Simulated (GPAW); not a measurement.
CH₄Zn: property calculation

- system: CH₄Zn, SMILES [H][Zn][CH3]
- method: SVWN5/real-space grid, RKS, scalar-relativistic datasets (GPAW 26.7.0)

The geometry comes from this level: GFN2-xTB.

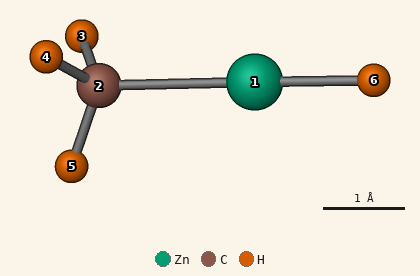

Fig. 1: The structure as given in the input (ball-and-stick view, seen at a tilt; atoms are numbered from 1 in the order of the input). Sticks mark near contacts.

## Input file (run_sp.py)
```python
import numpy as np
from ase import Atoms
from ase.units import Bohr
from gpaw import GPAW, setup_paths
from gpaw.atom.configurations import parameters
from gpaw.atom.generator import Generator

# Structure
positions_bohr = np.array(
              [[ -0.026437,   0.024132,  -2.436991],
               [  0.004025,   0.001002,   1.355860],
               [ -0.823599,   1.694461,   2.172070],
               [  1.905675,  -0.134265,   2.120254],
               [ -1.043261,  -1.584327,   2.138301],
               [ -0.016384,  -0.001020,  -5.349512]])
molecule = Atoms(["Zn", "C", "H", "H", "H", "H"], positions=positions_bohr * Bohr)
molecule.center(vacuum=4.5)

# PAW datasets for this functional
for symbol in ["C", "H", "Zn"]:
    Generator(symbol, xcname="LDA_X+LDA_C_VWN", scalarrel=True, nofiles=True, txt=None).run(**parameters[symbol])
setup_paths.insert(0, ".")

# GPAW settings
calc = GPAW(mode="fd", h=0.2, xc="LDA_X+LDA_C_VWN", maxiter=100, txt="-")
molecule.calc = calc

energy = molecule.get_potential_energy()
print(f"Energy: {energy:.5f} eV")
forces = molecule.get_forces()
print("Forces (eV/Ang)")
for symbol, f in zip(molecule.symbols, forces):
    print(f'{symbol:2} {f[0]:9.4f} {f[1]:9.4f} {f[2]:9.4f}')
homo, lumo = calc.get_homo_lumo()
print(f"HOMO: {homo:.3f} eV")
print(f"LUMO = {lumo:.3f} eV")
print(f"Gap: {lumo - homo:.3f} eV")

# Non-self-consistent energies
nsc = {}
for xc in ["PW91", "GGA_X_B88+GGA_C_P86", "GGA_X_N12+GGA_C_N12", "revTPSS", "PBEsol", "HCTH407"]:
    nsc[xc] = energy + calc.get_xc_difference(xc)
    print(f'{xc:32} {nsc[xc]:12.4f} eV')
```

Run on 1 thread of Arm Neoverse V2, 24 GiB of memory available, shared host.

Command:
```bash
python run_sp.py > run_sp.log
```

## The program's output
```
__  _  _
 | _ |_)|_||  |
 |__||  | ||/\| - 26.7.0

units:  Angstrom and eV
cores:  1
OpenMP: False

Versions:
  Python: 3.12.14
  ASE:    3.29.0
  Numpy:  2.5.5
  Scipy:  1.18.1
  Libxc:  7.0.0

        _gpaw.cpython-312-aarch64-linux-gnu.so

Input parameters:
  mode=FD(),
  h=0.2,
  maxiter=100,
  xc=XC(name='LDA_X+LDA_C_VWN')

Diagonalizing LCAO Hamiltonian
Converting LCAO to fd mode
        .-------------------------.
       /|                         |
      / |                         |
     /  |                         |
    /   |                         |
   /    |                         |
  /     |                         |
 *      |                         |
 |      |       H                 |
 |      |          H              |
 |      |      H C                |
 |      |                         |
 |      |        Zn               |
 |      |                         |
 |      |        H                |
 |      |                         |
 |      .-------------------------.
 |     /                         /
 |    /                         /
 |   /                         /
 |  /                         /
 | /                         /
 |/                         /
 *-------------------------*

Atoms  # Å, Bohr magnetons
|   | symbol |        x |        y |        z |    initial magnetic moments |
|---|--------|----------|----------|----------|-----------------------------|
| 0 |     Zn | 5.038080 | 5.351160 | 6.041240 | ( 0.0000,  0.0000,  0.0000) |
| 1 |      C | 5.054200 | 5.338920 | 8.048330 | ( 0.0000,  0.0000,  0.0000) |
| 2 |      H | 4.616240 | 6.235060 | 8.480250 | ( 0.0000,  0.0000,  0.0000) |
| 3 |      H | 6.060510 | 5.267340 | 8.452830 | ( 0.0000,  0.0000,  0.0000) |
| 4 |      H | 4.500000 | 4.500000 | 8.462380 | ( 0.0000,  0.0000,  0.0000) |
| 5 |      H | 5.043400 | 5.337850 | 4.500000 | ( 0.0000,  0.0000,  0.0000) |

Unit cell  # Å
| periodic |         x |         y |         z |   lengths |    angles |
|----------|-----------|-----------|-----------|-----------|-----------|
|       no | 10.560510 |  0.000000 |  0.000000 | 10.560510 | 90.000000 |
|       no |  0.000000 | 10.735060 |  0.000000 | 10.735060 | 90.000000 |
|       no |  0.000000 |  0.000000 | 12.980250 | 12.980250 | 90.000000 |

Number of symmetries: 1
Symmetry operations  # r_c * U_cc + t_c -> r_c
|   | kind |            matrix            |
|---|------|------------------------------|
| 0 |  E   |  1, 0, 0,  0, 1, 0,  0, 0, 1 |

BZ-sampling:
  Number of BZ points: 1
  Number of IBZ points: 1

  Monkhorst-Pack size: [1, 1, 1]
  Monkhorst-Pack shift: [0, 0, 0]

K-points  # in reciprocal-cell coordinates
|   |                                coordinates |     weight |
|---|--------------------------------------------|------------|
| 0 | (  0.00000000,   0.00000000,   0.00000000) | 1.00000000 |

Uniform wave function grid shape: (np.int64(51), np.int64(51), np.int64(63))
Spin-components: 1 (collinear spins)
Bands:           16
Projectors:      23
Spin-degeneracy: 2
Datatype:        float64

  Storage: CPU
  Wave functions: 20_974_464 bytes (20_974_464 per core)

Parallelization:
  kpt:    1
  domain: 1
  band:   1

Density:
  Valence electrons: 20.0
  Components: 1
  Grid points: [52 52 64]
  Charge: 0.0  # |e|

Potential:
  Grid points: [52 52 64]

species:
  Zn:
    name:    Zinc
    Z:       30.0
    valence: 12
    core:    18
    charge:  0.0  # [|e|]
    file:    Zn.LDA_X+LDA_C_VWN
    compensation charges:
      type: gauss
      rc: 0.37  # [Å]
      lmax: 2
    cutoffs:
      filter: 2.14  # [Å]
      core: 2.28  # [Å]
    projectors
    | kind |    occ | energy [eV] | rcut [Å] |
    |------|--------|-------------|----------|
    |   4s |  2.000 |      -6.217 |    1.286 |
    |   4p |  0.000 |      -1.229 |    1.270 |
    |   3d | 10.000 |     -10.430 |    1.180 |
    |    s |        |      20.994 |    1.286 |
    |    p |        |      25.982 |    1.270 |
    |    d |        |      16.781 |    1.180 |

    Using partial waves for Zn as LCAO basis

  C:
    name:    Carbon
    Z:       6.0
    valence: 4
    core:    2
    charge:  0.0  # [|e|]
    file:    C.LDA_X+LDA_C_VWN
    compensation charges:
      type: gauss
      rc: 0.20  # [Å]
      lmax: 2
    cutoffs:
      filter: 1.14  # [Å]
      core: 1.14  # [Å]
    projectors
    | kind |    occ | energy [eV] | rcut [Å] |
    |------|--------|-------------|----------|
    |   2s |  2.000 |     -13.640 |    0.635 |
    |   2p |  2.000 |      -5.415 |    0.635 |
    |    s |        |      13.571 |    0.635 |
    |    p |        |      21.796 |    0.635 |
    |    d |        |       0.000 |    0.635 |

    Using partial waves for C as LCAO basis

  H:
    name:    Hydrogen
    Z:       1.0
    valence: 1
    core:    0
    charge:  0.0  # [|e|]
    file:    H.LDA_X+LDA_C_VWN
    compensation charges:
      type: gauss
      rc: 0.15  # [Å]
      lmax: 2
    cutoffs:
      filter: 0.85  # [Å]
      core: 0.53  # [Å]
    projectors
    | kind |    occ | energy [eV] | rcut [Å] |
    |------|--------|-------------|----------|
    |   1s |  1.000 |      -6.354 |    0.476 |
    |    s |        |      20.858 |    0.476 |
    |    p |        |       0.000 |    0.476 |

    Using partial waves for H as LCAO basis

Reference energy: -49855.594384  # eV

eigensolver:
  PPCG
  Converge bands: occupied
  niter=2

density mixing:
  MSR1-Mixer
  Pratt-step length: 0.05
  Maximum mixing coefficient: 0.75
  Old densities: 10
  SVD Regularization: 0.005
  Good broyden scale: 1.0
  Trust region scale: 1.0
  Backstep threshold: 4.0
  History deletion threshold: 6.0
  Fourier metric: weight=20.0, sigma=0.015

occupation numbers:
  # Zero width

FastPoissonSolver using
    Stencil: 6*3+1=19 point O(h^6) finite-difference Laplacian
    FFT axes: []
    FST axes: [np.int64(0), np.int64(1), np.int64(2)]

xc functional:
  name: None
interpolation: tri-quintic # 5. degree polynomial

Initialization done in: 1.027 s

convergence criteria:
- Maximum [total energy] change in last 3 cyles: 0.0005 eV / valence electron
- Maximum integral of absolute [dens]ity change: 0.0001 electrons / valence electron
- Maximum integral of absolute [eigenst]ate change: 4e-08 eV^2 / valence electron
maximum number of iterations: 100

SCF iterations
|iter     |     time |      energy | eigst |  dens |
|---------|----------|-------------|-------|-------|
|iter:   1| 00:00:02 |  -29.285764 | +1.12 |       |
|iter:   2| 00:00:03 |  -28.355310 | -0.11 | -0.72 |
|iter:   3| 00:00:03 |  -24.688954 | +0.20 | -0.77 |
|iter:   4| 00:00:04 |  -24.638477 | -0.48 | -1.46 |
|iter:   5| 00:00:05 |  -24.627577 | -1.40 | -1.80 |
|iter:   6| 00:00:05 |  -24.627592 | -2.25 | -2.40 |
|iter:   7| 00:00:06 |  -24.627622c| -2.88 | -2.77 |
|iter:   8| 00:00:07 |  -24.627668c| -3.53 | -3.06 |
|iter:   9| 00:00:08 |  -24.627672c| -4.25 | -3.91 |
|iter:  10| 00:00:09 |  -24.627674c| -4.91 | -4.36c|
|iter:  11| 00:00:09 |  -24.627674c| -5.57 | -4.70c|
|iter:  12| 00:00:10 |  -24.627674c| -6.07 | -5.17c|
|iter:  13| 00:00:11 |  -24.627674c| -6.59 | -5.53c|
|iter:  14| 00:00:12 |  -24.627674c| -7.18 | -5.98c|
|iter:  15| 00:00:12 |  -24.627674c| -7.60c| -6.15c|

Converged in 15 steps
SCF loop duration: 11.067 s (0.738 s/step)
Energy contributions relative to reference atoms: (reference = -49855.594384)

Energy contributions:
  Kinetic:          19.588379
  Coulomb:         -22.396430
  Zero:              0.080329
  External:          0.000000
  Xc:              -21.899951
  Entropy:           0.000000
  Spinorbit:         0.000000
  ----------------------------
  Free energy:     -24.627674
  Extrapolated:    -24.627674

dipole moment: (-0.002861, 0.003465, 0.083478)  # |e|*Ang

Fermi level: -3.890
Eigenvalues  # (at kpt = [0.000, 0.000, 0.000])
| band index |      eig [eV] | occ [0-2] |
|------------|---------------|-----------|
|          0 |       -16.439 |     2.000 |
|        ... |               |           |
|          2 |       -11.298 |     2.000 |
|          3 |       -11.294 |     2.000 |
|          4 |       -11.281 |     2.000 |
|          5 |       -11.281 |     2.000 |
|          6 |        -9.177 |     2.000 |
|          7 |        -9.176 |     2.000 |
|          8 |        -8.381 |     2.000 |
|          9 |        -6.564 |     2.000 |
|         10 |        -1.216 |     0.000 |
|         11 |        -1.210 |     0.000 |
|         12 |        -0.638 |     0.000 |
|         13 |         0.633 |     0.000 |
|         14 |         1.312 |     0.000 |
|         15 |         1.323 |     0.000 |

Gap: 5.348 eV
Transition (v -> c):
  (s=0, k=0, n=9, [0.00, 0.00, 0.00]) -> (s=0, k=0, n=10, [0.00, 0.00, 0.00])
No difference between direct/indirect transitions
vacuum-level: 0.000  # V
Energy: -24.62767 eV

Forces  # eV/Ang
|        x |        y |        z |
|----------|----------|----------|
|  0.02456 | -0.04463 |  1.10346 |  # Zn   0
| -0.02713 |  0.01442 | -1.43896 |  # C    1
| -0.23258 |  0.49206 | -0.05180 |  # H    2
|  0.49852 | -0.03626 | -0.04372 |  # H    3
| -0.26972 | -0.44189 | -0.04887 |  # H    4
| -0.02503 |  0.00799 |  0.46413 |  # H    5

Force computation time: 0.048  # s
Forces (eV/Ang)
Zn    0.0246   -0.0446    1.1035
C    -0.0271    0.0144   -1.4390
H    -0.2326    0.4921   -0.0518
H     0.4985   -0.0363   -0.0437
H    -0.2697   -0.4419   -0.0489
H    -0.0250    0.0080    0.4641
HOMO: -6.564 eV
LUMO = -1.216 eV
Gap: 5.348 eV
PW91                                -115.5224 eV
GGA_X_B88+GGA_C_P86                 -122.9724 eV
GGA_X_N12+GGA_C_N12                 -137.1942 eV
revTPSS                             -101.8869 eV
PBEsol                               -62.9698 eV
HCTH407                             -140.3583 eV
```

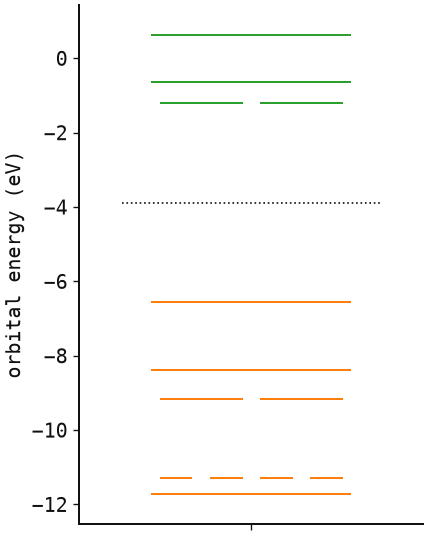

Fig. 2: Orbital energies near the frontier; the dotted line parts filled from empty levels, and levels within 0.02 eV of each other stand side by side. Highest filled −6.56 eV, lowest empty −1.22 eV, 5.34 eV apart.

## Summary

```tsv
quantity	value
outcome	converged
energy relative to the program's reference atoms	−24.6277 eV
largest force	1.439 eV/Å
HOMO	−6.56 eV
LUMO	−1.22 eV
dipole moment	0.40 D
wall time	18 s
peak memory	0.53 GiB
```

The record of the run, not the program, notes: datasets made with stock radii, not tested.
